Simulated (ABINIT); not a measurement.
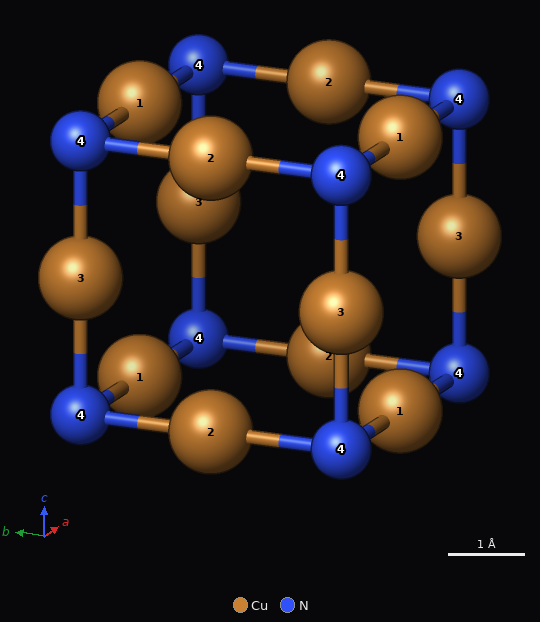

**Figure 1.** The input geometry (ball-and-stick view of the cell of the calculation, seen at an oblique angle; atoms are numbered from 1 in the order of the input).

# Run report: Cu3N, elastic calculation (part 1 of 3)

- system: Cu3N (4 atoms in the cell)
- method: Kohn-Sham DFT of a periodic cell, PBEsol, PseudoDojo NC SR PBEsol v0.4.1 standard, no spin polarisation (ABINIT 10.8.3)

The structure was built on a prototype by a generator; it need not be a known phase.

**The input**
```
ndtset 2

pp_dirpath "./"
pseudos "Cu.upf, N.upf"

acell 7.116564078 7.116564078 7.116564078
rprim
     1.0000000000     0.0000000000     0.0000000000
     0.0000000000     1.0000000000     0.0000000000
     0.0000000000     0.0000000000     1.0000000000
ntypat 2
znucl 29 7
natom 4
typat 1 1 1 2
chkprim 0
chksymtnons 0
tolsym 1.0e-6
xred
            1/2            0.0            0.0
            0.0            1/2            0.0
            0.0            0.0            1/2
            0.0            0.0            0.0

ecut 46.0

ngkpt 8 8 8
nshiftk 1
shiftk 0.5 0.5 0.5

ixc -116133

nband 42
occopt 3
tsmear 0.00183747

nstep 80

prteig 0
prtebands 0
prtwf 0
prtden 0
prtpot 0

kptopt1 1
tolvrs1 1.0e-15
prtwf1 1
tolwfr1 1.0e-14
nbdbuf1 4
nline1 6

rfphon2 1
rfstrs2 3
rfatpol2 1 4
rfdir2 1 1 1
getwfk2 1
kptopt2 2
nqpt2 1
qpt2 0.0 0.0 0.0
tolvrs2 1.0e-8
```

**File mrgddb.in**
```
merged_DDB
Cu3N
2
runo_DS1_DDB
runo_DS2_DDB
```

**File anaddb.abi**
```
ddb_filepath "merged_DDB"
output_file "anaddb.abo"
outdata_prefix "ana"
asr 1
chneut 0
dipdip 0
dieflag 0
enunit 0
elaflag 5
instrflag 1
eivec 0
nph1l 1
qph1l 0.0 0.0 0.0 1.0
```

Command:
```bash
abinit run.abi > log 2>&1
mrgddb < mrgddb.in > mrgddb.log 2>&1
anaddb anaddb.abi > anaddb.log 2>&1
```

**Output**
```
.Version 10.8.3 of ABINIT
 DATASET    1 : space group Pm -3 m (#221); Bravais cP (primitive cubic)
================================================================================
 Values of the parameters that define the memory need for DATASET  1.
     intxc =       0    ionmov =       0      iscf =       7    lmnmax =       6
     lnmax =       6     mgfft =      45  mpssoang =       3    mqgrid =    3001
     natom =       4  nloc_mem =       1    nspden =       1   nspinor =       1
    nsppol =       1      nsym =      48    n1xccc =    2501    ntypat =       2
    occopt =       3   xclevel =       2
       mpw =        5403          nfft =       91125          nkpt =          20
================================================================================
================================================================================

 DATASET    2 : space group Pm -3 m (#221); Bravais cP (primitive cubic)
================================================================================
 Values of the parameters that define the memory need for DATASET  2 (RF).
     intxc =       0      iscf =       7    lmnmax =       6     lnmax =       6
     mgfft =      45  mpssoang =       3    mqgrid =    3001     natom =       4
  nloc_mem =       1    nspden =       1   nspinor =       1    nsppol =       1
      nsym =      48    n1xccc =    2501    ntypat =       2    occopt =       3
   xclevel =       2
      nfft =       91125          nkpt =         256
================================================================================
================================================================================

--------------------------------------------------------------------------------
------------- Echo of variables that govern the present computation ------------
--------------------------------------------------------------------------------
 -outvars: echo values of preprocessed input variables --------
            acell      7.1165640780E+00  7.1165640780E+00  7.1165640780E+00 Bohr
              amu      6.35460000E+01  1.40067400E+01
          chkprim           0
      chksymtnons           0
             ecut      4.60000000E+01 Hartree
           getwfk1          0
           getwfk2          1
              ixc     -116133
           jdtset        1    2
                       outvar_i_n : Printing only first  50 k-points.
           kptopt1          1
           kptopt2          2
         kptrlatt        8    0    0      0    8    0      0    0    8
          kptrlen      5.69325126E+01
            natom           4
            nband1         42
            nband2         42
           nbdbuf1          4
           nbdbuf2          2
           ndtset           2
            ngfft          45      45      45
             nkpt1         20
             nkpt2        256
            nline1          6
            nline2          4
             nqpt1          0
             nqpt2          1
            nstep          80
             nsym          48
           ntypat           2
                       prtocc : prtvol=0, do not print more k-points.
           occopt           3
        optdriver1          0
        optdriver2          1
           prtden           0
        prtebands           0
           prteig           0
            prtwf1          1
            prtwf2          0
           rfphon1          0
           rfphon2          1
           rfstrs1          0
           rfstrs2          3
           shiftk      5.00000000E-01  5.00000000E-01  5.00000000E-01
          spgroup         221
           tolsym      1.00000000E-06
           tolvrs1     1.00000000E-15
           tolvrs2     1.00000000E-08
           tolwfr1     1.00000000E-14
           tolwfr2     0.00000000E+00
           tsmear      1.83747000E-03 Hartree
            typat      1  1  1  2
                       outvars : Printing only first  50 k-points.
           xangst      1.8829617637E+00  0.0000000000E+00  0.0000000000E+00
                       0.0000000000E+00  1.8829617637E+00  0.0000000000E+00
                       0.0000000000E+00  0.0000000000E+00  1.8829617637E+00
                       0.0000000000E+00  0.0000000000E+00  0.0000000000E+00
            xcart      3.5582820390E+00  0.0000000000E+00  0.0000000000E+00
                       0.0000000000E+00  3.5582820390E+00  0.0000000000E+00
                       0.0000000000E+00  0.0000000000E+00  3.5582820390E+00
                       0.0000000000E+00  0.0000000000E+00  0.0000000000E+00
             xred      5.0000000000E-01  0.0000000000E+00  0.0000000000E+00
                       0.0000000000E+00  5.0000000000E-01  0.0000000000E+00
                       0.0000000000E+00  0.0000000000E+00  5.0000000000E-01
                       0.0000000000E+00  0.0000000000E+00  0.0000000000E+00
            znucl       29.00000    7.00000

================================================================================

 chkinp: Checking input parameters for consistency, jdtset=   1.

 chkinp: Checking input parameters for consistency, jdtset=   2.

================================================================================
== DATASET  1 ==================================================================

--- !DatasetInfo
iteration_state: {dtset: 1, }
dimensions: {natom: 4, nkpt: 20, mband: 42, nsppol: 1, nspinor: 1, nspden: 1, mpw: 5403, }
cutoff_energies: {ecut:  46.0, pawecutdg:  -1.0, }
electrons: {nelect:   6.20000000E+01, charge:   0.00000000E+00, occopt:   3.00000000E+00, tsmear:   1.83747000E-03, }
meta: {optdriver: 0, ionmov: 0, optcell: 0, iscf: 7, paral_kgb: 0, }
...

 Real(R)+Recip(G) space primitive vectors, cartesian coordinates (Bohr,Bohr^-1):
 R(1)=  7.1165641  0.0000000  0.0000000  G(1)=  0.1405172  0.0000000  0.0000000
 R(2)=  0.0000000  7.1165641  0.0000000  G(2)=  0.0000000  0.1405172  0.0000000
 R(3)=  0.0000000  0.0000000  7.1165641  G(3)=  0.0000000  0.0000000  0.1405172
 Unit cell volume ucvol=  3.6042183E+02 bohr^3
 Angles (23,13,12)=  9.00000000E+01  9.00000000E+01  9.00000000E+01 degrees

 getcut: wavevector=  0.0000  0.0000  0.0000  ngfft=  45  45  45
         ecut(hartree)=     46.000   => boxcut(ratio)=   2.02506

--- Pseudopotential description ------------------------------------------------
- pspini: atom type   1  psp file is ./Cu.upf
  29.00000  19.00000  180301                  znucl, zion, pspdat
12 -116133 2 -1 1492                          pspcod,pspxc,lmax,lloc,mmax
     nproj     2     2     2

- pspini: atom type   2  psp file is ./N.upf
   7.00000   5.00000  180301                  znucl, zion, pspdat
12 -116133 1 -1 1058                          pspcod,pspxc,lmax,lloc,mmax
     nproj     2     2     0

   4.35052535E+03                                ecore*ucvol(ha*bohr**3)
--------------------------------------------------------------------------------

================================================================================

--- !BeginCycle
iteration_state: {dtset: 1, }
solver: {iscf: 7, nstep: 80, nline: 6, wfoptalg: 0, }
tolerances: {tolwfr: 1.00E-14, tolvrs: 1.00E-15, }
...

     iter   Etot(hartree)      deltaE(h)  residm     vres2
 ETOT  1  -577.79254089605    -5.778E+02 2.086E-01 1.937E+03
 ETOT  2  -577.20649956004     5.860E-01 9.928E-05 4.927E+03
 ETOT  3  -578.66180041163    -1.455E+00 1.590E-02 2.550E+01
 ETOT  4  -578.66750918707    -5.709E-03 4.370E-05 3.620E+00
 ETOT  5  -578.66786625148    -3.571E-04 1.550E-05 2.845E+00
 ETOT  6  -578.66826436305    -3.981E-04 6.036E-06 2.384E-01
 ETOT  7  -578.66830714390    -4.278E-05 1.875E-06 1.109E-01
 ETOT  8  -578.66833533178    -2.819E-05 2.371E-07 1.358E-03
 ETOT  9  -578.66833562972    -2.979E-07 2.648E-09 3.082E-05
 ETOT 10  -578.66833563847    -8.759E-09 1.064E-10 3.113E-07
 ETOT 11  -578.66833563861    -1.334E-10 1.054E-12 2.290E-10
 ETOT 12  -578.66833563858     3.229E-11 8.119E-15 8.069E-12
 ETOT 13  -578.66833563860    -2.672E-11 8.068E-15 7.951E-14
 ETOT 14  -578.66833563858     2.183E-11 8.102E-15 5.530E-15
 ETOT 15  -578.66833563856     1.660E-11 8.121E-15 5.742E-17

 At SCF step   15  max residual=  8.12E-15 < tolwfr=  1.00E-14 AND vres2   =  5.74E-17 < tolvrs=  1.00E-15 =>converged.

 Cartesian components of stress tensor (hartree/bohr^3)
  sigma(1 1)=  2.45818853E-06  sigma(3 2)=  0.00000000E+00
  sigma(2 2)=  2.45818853E-06  sigma(3 1)=  0.00000000E+00
  sigma(3 3)=  2.45818853E-06  sigma(2 1)=  0.00000000E+00

--- !ResultsGS
iteration_state: {dtset: 1, }
comment   : Summary of ground state results
lattice_vectors:
- [  7.1165641,   0.0000000,   0.0000000, ]
- [  0.0000000,   7.1165641,   0.0000000, ]
- [  0.0000000,   0.0000000,   7.1165641, ]
lattice_lengths: [   7.11656,    7.11656,    7.11656, ]
lattice_angles: [ 90.000,  90.000,  90.000, ] # degrees, (23, 13, 12)
lattice_volume:   3.6042183E+02
convergence: {deltae:  1.660E-11, res2:  5.742E-17, residm:  8.121E-15, diffor: null, }
etotal    :  -5.78668336E+02
entropy   :   0.00000000E+00
fermie    :   2.55574878E-01
cartesian_stress_tensor: # hartree/bohr^3
- [  2.45818853E-06,   0.00000000E+00,   0.00000000E+00, ]
- [  0.00000000E+00,   2.45818853E-06,   0.00000000E+00, ]
- [  0.00000000E+00,   0.00000000E+00,   2.45818853E-06, ]
pressure_GPa:  -7.2322E-02
xred      :
- [  5.0000E-01,   0.0000E+00,   0.0000E+00, Cu]
- [  0.0000E+00,   5.0000E-01,   0.0000E+00, Cu]
- [  0.0000E+00,   0.0000E+00,   5.0000E-01, Cu]
- [  0.0000E+00,   0.0000E+00,   0.0000E+00,  N]
cartesian_forces: # hartree/bohr
- [ -0.00000000E+00,  -0.00000000E+00,  -0.00000000E+00, ]
- [ -0.00000000E+00,  -0.00000000E+00,  -0.00000000E+00, ]
- [ -0.00000000E+00,  -0.00000000E+00,  -0.00000000E+00, ]
- [ -0.00000000E+00,  -0.00000000E+00,  -0.00000000E+00, ]
force_length_stats: {min:   0.00000000E+00, max:   0.00000000E+00, mean:   0.00000000E+00, }
...

 Integrated electronic density in atomic spheres:
 ------------------------------------------------
 Atom  Sphere_radius  Integrated_density
    1        2.00000         17.39698609
    2        2.00000         17.39698609
    3        2.00000         17.39698609
    4        2.00000          5.43613757
================================================================================

 ----iterations are completed or convergence reached----

 Mean square residual over all n,k,spin=   14.872E-16; max=  81.213E-16
 reduced coordinates (array xred) for    4 atoms
       0.500000000000      0.000000000000      0.000000000000
       0.000000000000      0.500000000000      0.000000000000
       0.000000000000      0.000000000000      0.500000000000
       0.000000000000      0.000000000000      0.000000000000
 rms dE/dt=  0.0000E+00; max dE/dt=  0.0000E+00; dE/dt below (all hartree)
    1       0.000000000000      0.000000000000      0.000000000000
    2       0.000000000000      0.000000000000      0.000000000000
    3       0.000000000000      0.000000000000      0.000000000000
    4       0.000000000000      0.000000000000      0.000000000000

 cartesian coordinates (angstrom) at end:
    1      1.88296176372684     0.00000000000000     0.00000000000000
    2      0.00000000000000     1.88296176372684     0.00000000000000
    3      0.00000000000000     0.00000000000000     1.88296176372684
    4      0.00000000000000     0.00000000000000     0.00000000000000

 cartesian forces (hartree/bohr) at end:
    1     -0.00000000000000    -0.00000000000000    -0.00000000000000
    2     -0.00000000000000    -0.00000000000000    -0.00000000000000
    3     -0.00000000000000    -0.00000000000000    -0.00000000000000
    4     -0.00000000000000    -0.00000000000000    -0.00000000000000
 frms,max,avg= 0.0000000E+00 0.0000000E+00   0.000E+00  0.000E+00  0.000E+00 h/b
```

The PBEsol elastic-constant run behind this (4 atoms in its input) took 90 min (wall time) on one thread of AMD EPYC 7R43 (Zen 3). The host was shared with other jobs, which can slow a run.
